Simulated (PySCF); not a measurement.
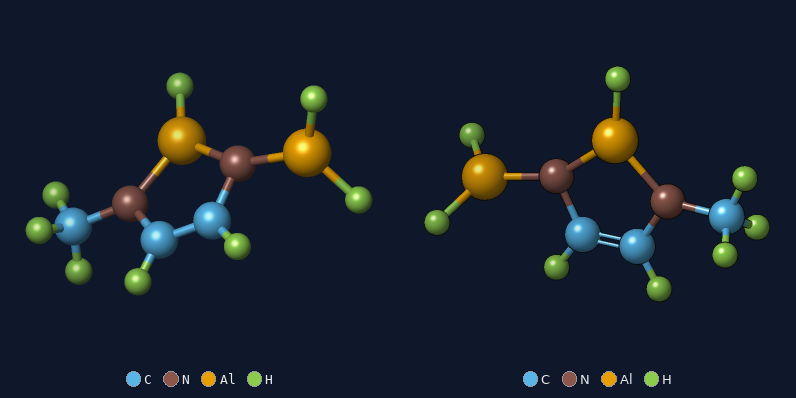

The same structure drawn twice, from different directions.

The geometry was computed by an optimisation with GFN2-xTB. No frequency run is at hand to confirm it as a minimum.

Identify the structure.

The molecule is C3H8Al2N2. As SMILES it reads `C[N]1C=C[N]([AlH2])[AlH]1`. Among its groups: alkene. This geometry has C1 symmetry. Coordination: 1 C tetrahedral; 2 N trigonal planar; 2 C trigonal planar; 2 Al trigonal planar.

More results for the same structure follow; atom numbers are the same in all pictures, views and colours differ.

### Spin–spin coupling

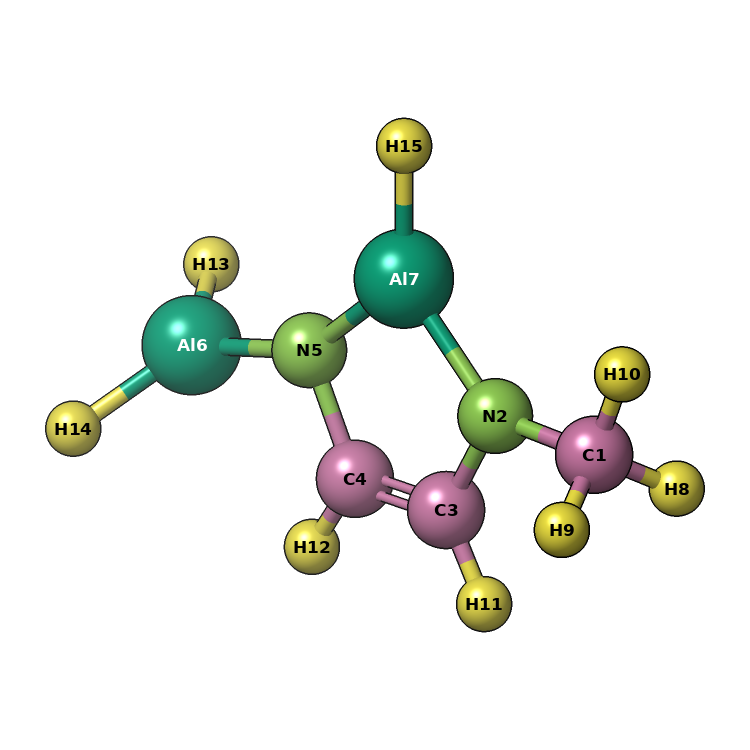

No frequency run is at hand to confirm it as a minimum. Properties computed with B3LYP/pcJ-1 indirect spin-spin coupling, non-relativistic, gas phase (PySCF 2.14.0). Isotopes: 27Al, 13C, 1H, 15N.

Give the spin–spin coupling constants of these pairs, with the number of bonds between them: N5/Al6, N5/Al7, N2/H10, N2/Al6.

| pair | bonds apart | J (Hz) |
| --- | --- | --- |
| N5, Al6 | 1 | −28.1 |
| N5, Al7 | 1 | −35.5 |
| N2, H10 | 2 | −1.5 |
| N2, Al6 | 3 | −1.0 |

### Electronic properties

No frequency run is at hand to confirm it as a minimum. Method: B3LYP/pcJ-1, gas phase (PySCF 2.14.0).

**Estimate the dipole moment.**

1.23 D.

### Quadrupole coupling

No frequency run is at hand to confirm it as a minimum. Electric field gradients from the ground-state density, B3LYP/pcJ-1 (PySCF 2.14.0), non-relativistic apart from any core potentials.

Give the largest field-gradient component, the quadrupole coupling constant and the asymmetry for 14N at N2 (Q = 20.44 mb), 14N at N5 (Q = 20.44 mb), 27Al at Al6 (Q = 146.6 mb), 27Al at Al7 (Q = 146.6 mb), 2H at H8 (Q = 2.86 mb), 2H at H9 (Q = 2.86 mb), 2H at H10 (Q = 2.86 mb), 2H at H11 (Q = 2.86 mb).

```json
{"atom": "N2", "V_zz (a.u.)": "0.667", "e²qQ/h (MHz)": "3.20", "η": "0.99"}
{"atom": "N5", "V_zz (a.u.)": "0.556", "e²qQ/h (MHz)": "2.67", "η": "0.08"}
{"atom": "Al6", "V_zz (a.u.)": "1.471", "e²qQ/h (MHz)": "50.7", "η": "0.13"}
{"atom": "Al7", "V_zz (a.u.)": "0.840", "e²qQ/h (MHz)": "28.9", "η": "0.73"}
{"atom": "H8", "V_zz (a.u.)": "0.285", "e²qQ/h (MHz)": "0.192", "η": "0.06"}
{"atom": "H9", "V_zz (a.u.)": "0.286", "e²qQ/h (MHz)": "0.192", "η": "0.06"}
{"atom": "H10", "V_zz (a.u.)": "0.297", "e²qQ/h (MHz)": "0.200", "η": "0.07"}
{"atom": "H11", "V_zz (a.u.)": "0.318", "e²qQ/h (MHz)": "0.214", "η": "0.13"}
```

The geometry is semi-empirical. Around Al such bond lengths and angles can be off by a tenth of an ångström or more and by several degrees, and values that hang on the shape move with them.

Cost: the B3LYP/pcJ-1 indirect spin-spin coupling run behind this (15 atoms in its input) took 2.4 min (wall time) on one thread of Arm Neoverse N1, with a peak memory of 1.1 GiB. The host was shared with other jobs, which can slow a run.
